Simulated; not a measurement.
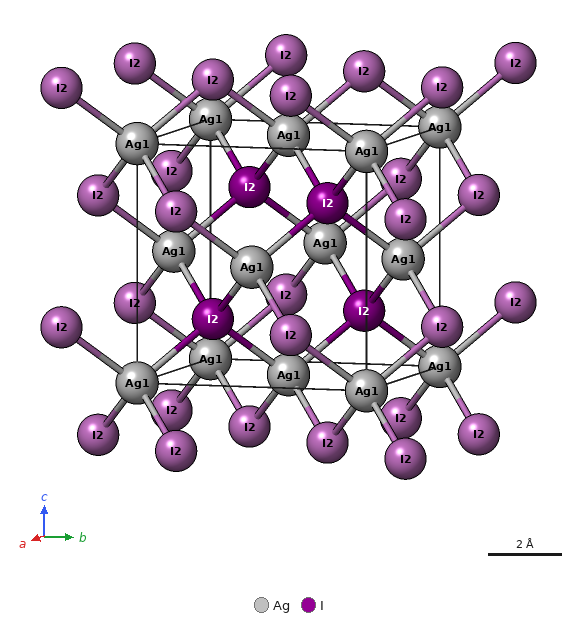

The structure (ball-and-stick view of the cell 4 times as large as that of the calculation, set on its symmetry axes, seen slightly off an axis; neighbours outside the cell are drawn fainter; atoms are numbered from 1 in the order of the input). Near neighbours in the crystal (not all of them lie inside the picture): Ag has 4 I at 2.87 Å; I has 4 Ag at 2.87 Å.

AgI: single-point calculation

The run: single-point calculation of AgI (F-43m, 2 atoms in the cell). Method and program: DFT, PBE, all-electron LAPW, scalar-relativistic, no spin polarisation.

It belongs to a series of runs on one base structure; here: reactant 1, LAPW. Figures and captions count atoms from 1; the log counts them from 0 in places.

## The input
```yaml
crystal:
  lattice:
    - [0.0, 3.3155353107, 3.3155353107]
    - [3.3155353107, 0.0, 3.3155353107]
    - [3.3155353107, 3.3155353107, 0.0]
  atoms:
    - { symbol: Ag, position: [0.0, 0.0, 0.0] }
    - { symbol: I, position: [0.25, 0.25, 0.25] }
kpoints:
  mp_grid: { grid: [8, 8, 8] }
scf:
  occupations: { method: fermi_dirac, width: 0.02 }
hamiltonian:
  xc: pbe
  pseudopotentials: { kind: all_electron, lapw: { basis_error: 0.0005 } }
output:
  forces: true
  stress: true
  eigenvalues: true
```

Machine: 2 threads of Arm Neoverse V1, 24 GiB of memory available, shared host.

Run as:
```bash
dft run input.yaml --threads 2 --pin off --max-ram 5120MiB --backend cpu --events-out ev --progress --plain --runs-dir out
```

## Output
```
LAPW: plane waves up to 8.174 Å⁻¹, error target 5.0e-4 eV per atom; small_component_spin mean_spin; Ag in spheres of 1.454 Å, 19 of its electrons in bands, Dirac shells []; I in spheres of 1.418 Å, 25 of its electrons in bands, Dirac shells [] (how accurate: hamiltonian.pseudopotentials.lapw.basis_error, Limitations)
Engine: dft, aarch64-unknown-linux-gnu
Pseudopotentials: kind: all_electron
Pseudopotential: Ag, LAPW, valence charge 19, lapw/all_electron/scalar/gaussian/Ag, Koelling and Harmon's equation, gaussian nucleus
Pseudopotential: I, LAPW, valence charge 25, lapw/all_electron/scalar/gaussian/I, Koelling and Harmon's equation, gaussian nucleus
Functional definition: PBE
  parameter kappa = 0.804
  parameter beta = 0.06672455060314922
  exchange = pbe_x(kappa = kappa, mu = beta*pi^2/3)
  correlation = pbe_c(beta = beta)
Crystal: 2 atoms, lattice volume = 72.894 Å³
Basis set: ecut = 254.58258875710496 eV, 645 PW (Γ), exchange–correlation at level 2
Bands: 27, of which v1, the nominal top of the filled ones, is band 22 counted from 1 (21 counted from 0)
Symmetry: 24 space group operations
Space group: F-43m (ITA 216), of the structure as read, at distance tolerance 4.2e-5 Å
k-points: 29 of 512 (time reversal used)
Non-local potential: Ag, projectors of the file, none
Non-local potential: I, projectors of the file, none
Initial density: superposition of atomic densities (chi_scale 0.1, normalization cell, long waves kept (reshape's long-wave potential 0.00 eV rms))
Initial wavefunctions: plane waves of lowest kinetic energy (no species holds an atomic orbital)
Functional: x = pbe(κ = 0.804, μ = 0.2195149727645171), c = pbe(β = 0.06672455060314922)
iter 1 solved again at ethr=3.03e-4 eV; its pass at ethr=1.00e-1 eV (dr2=1.33e-1 eV) is discarded
SCF iter   1: F=—  HF=-338298.809437 eV  |F-HF|=—  |Δ(HF+E_count)|=         —  Δρ=1.03e-2  dr2=1.35e-1  ethr=3.03e-4  ⟨swp⟩=3.0  Hψ=5226  notcnv=0
preconditioner: auto → none  [insulator: Δε(μ)=1.233 eV  Ē_g=9.772 eV  σ=0.020 eV  W_gap=1.00  n_scr=14 (ndim 8)  ℏωp=18.5 eV  f_vac=0.274  D(μ)=0.00/eV (n_scr^D=0)  ε∞_Penn≈4.6]
SCF iter   2: F=—  HF=-338298.755981 eV  |F-HF|=—  |Δ(HF+E_count)|=   5.35e-2  Δρ=4.04e-3  dr2=1.57e-2  ethr=3.03e-4  ⟨swp⟩=3.0  Hψ=2631  notcnv=0  defer=1
SCF iter   3: F=—  HF=-338298.730387 eV  |F-HF|=—  |Δ(HF+E_count)|=   2.56e-2  Δρ=2.62e-3  dr2=4.86e-3  ethr=3.58e-5  ⟨swp⟩=3.0  Hψ=2531  notcnv=0
iter 4 solved again at ethr=5.46e-7 eV; its pass at ethr=1.10e-5 eV (dr2=2.40e-4 eV) is discarded
SCF iter   4: F=—  HF=-338298.730911 eV  |F-HF|=—  |Δ(HF+E_count)|=         —  Δρ=5.38e-4  dr2=2.40e-4  ethr=5.46e-7  ⟨swp⟩=2.0  Hψ=3974  notcnv=0
the basis was enlarged: its passes take 37.5 KiB over the memory plan, 2 of 2 planned eigensolver slots
SCF iter   5: F=—  HF=-338298.731038 eV  |F-HF|=—  |Δ(HF+E_count)|=   1.27e-4  Δρ=7.91e-5  dr2=3.60e-6  ethr=5.46e-7  ⟨swp⟩=2.5  Hψ=2252  notcnv=0
SCF iter   6: F=—  HF=-338298.731046 eV  |F-HF|=—  |Δ(HF+E_count)|=   8.27e-6  Δρ=2.15e-5  dr2=3.47e-7  ethr=8.19e-9  ⟨swp⟩=3.0  Hψ=2359  notcnv=0
SCF iter   7: F=-338298.731048 eV  HF=-338298.731048 eV  |F-HF|=1.56e-8  |Δ(HF+E_count)|=   1.30e-6  Δρ=2.10e-6  dr2=3.82e-9  ethr=7.90e-10  ⟨swp⟩=3.0  Hψ=2490  notcnv=0
SCF 1 converged in 7 iterations: F = -338298.731048 eV  dr2 = 3.82e-9
```

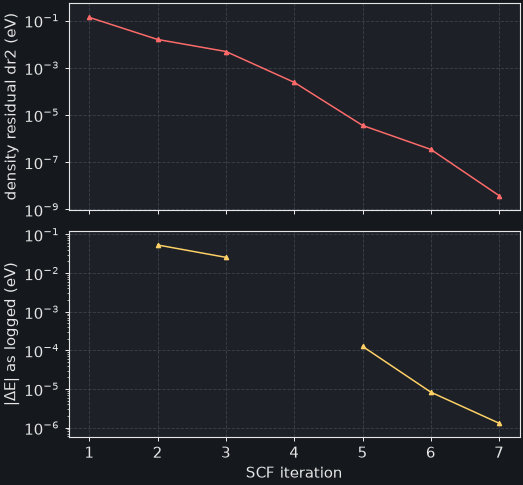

Convergence of the self-consistent field: density residual dr2 and size of the energy change against the SCF iteration. The residual falls at every step.

```
SCF converged after 7 iterations
Free energy (F): -338298.731048 eV
Harris-Foulkes:  -338298.731048 eV  (|F-HF|=1.56e-8)
Internal energy: -338298.731048 eV  (E = F + TS)
E sigma→0 (E₀):  -338298.731048 eV
Fermi energy:    7.819036 eV
--- Per-component energies (eV) ---
  E_band       = -1782.712460
  E_kinetic    = 356191.190287
  E_xc         = -9007.203034
  E_electrostatic = -685482.718300  (all electrons and nuclei)
  E_smearing   = -0.000000  (= −TS)
  E_closure    = 0.000000  (closes the sum)
  E_atoms      = -338293.963069  (free atoms, spherical and without spin; not in F)
  Σ components = -338298.731048   (vs F -338298.731048, Δ=0.00e0)
  Basis errors (estimates in eV, not in F): energy 2.3e-4 per atom: plane waves 2.1e-4 (1.2e-4 summed), levels above the bands 1.1e-188, relativity 1.6e-8, radial functions 2.3e-5, core shells 4.1e-7; eigenvalues (radial functions only) 5.0e-7; not estimated: angular momenta, meshes, grids; target (lapw.basis_error) 5.0e-4; muffin-tin radii Ag 1.454 Å, I 1.418 Å
--- Forces (eV/Å), atoms counted from 1 ---
  atom   1  Ag    -0.00000000     0.00000000    -0.00000000
  atom   2  I      0.00000000    -0.00000000    -0.00000000
  max |Σ_I F_I| component: 3.24e-17 eV/Å
--- Stress (GPa, compression-positive) ---
       -0.029370      -0.000000      -0.000000
       -0.000000      -0.029370       0.000000
       -0.000000       0.000000      -0.029370
  P = ⅓ Tr σ = -0.0294 GPa (-0.294 kbar)
--- Band table (eV; the first three rows and the last of 29) ---
  k-point 0: bands = ["-167.6924", "-114.6830", "-114.6830", "-114.6830", "-83.1828", "-46.6979", "-46.6979", "-46.6979", "-37.4727", "-37.4727", "-37.4727", "-37.4703", "-37.4703", "-5.3407", "3.2772", "3.2772", "3.2772", "4.3233", "4.3233", "7.1360", "7.1360", "7.1360", "8.4792", "13.0087", "13.0087", "13.0087", "15.9891"]
  k-point 1: bands = ["-167.6924", "-114.6830", "-114.6830", "-114.6830", "-83.1828", "-46.6979", "-46.6979", "-46.6979", "-37.4727", "-37.4727", "-37.4727", "-37.4702", "-37.4702", "-5.3066", "3.2603", "3.3018", "3.3018", "4.3204", "4.3204", "6.5125", "7.0394", "7.0394", "9.0614", "12.7764", "13.1673", "13.1673", "16.6341"]
  k-point 2: bands = ["-167.6924", "-114.6830", "-114.6830", "-114.6830", "-83.1828", "-46.6980", "-46.6979", "-46.6979", "-37.4727", "-37.4727", "-37.4727", "-37.4702", "-37.4702", "-5.2220", "3.2495", "3.3599", "3.3599", "4.3213", "4.3213", "5.5727", "6.8133", "6.8133", "9.7183", "12.8664", "13.4317", "13.4317", "16.4352"]
  k-point 28: bands = ["-167.6924", "-114.6830", "-114.6830", "-114.6830", "-83.1828", "-46.6980", "-46.6980", "-46.6979", "-37.4728", "-37.4727", "-37.4726", "-37.4702", "-37.4702", "-5.0166", "3.3549", "3.5489", "3.7318", "4.2685", "4.5302", "4.5861", "5.2510", "5.6733", "11.7480", "12.4431", "13.5428", "14.3002", "16.8768"]
```

## Key numbers

| quantity | value |
| --- | --- |
| outcome | converged |
| space group (tolerance 0.01 Å) | F-43m (216) |
| electrons in bands (core shells apart) | 44 |
| free energy | −338298.7310 eV |
| Fermi energy | 7.819 eV |
| gap on the k-point mesh | 1.34 eV |
| pressure | −0.03 GPa |
| largest force (length of the vector) | under 0.001 eV/Å |
| wall time | 11 s (CPU time 22 s) |
| peak memory | 0.35 GiB |
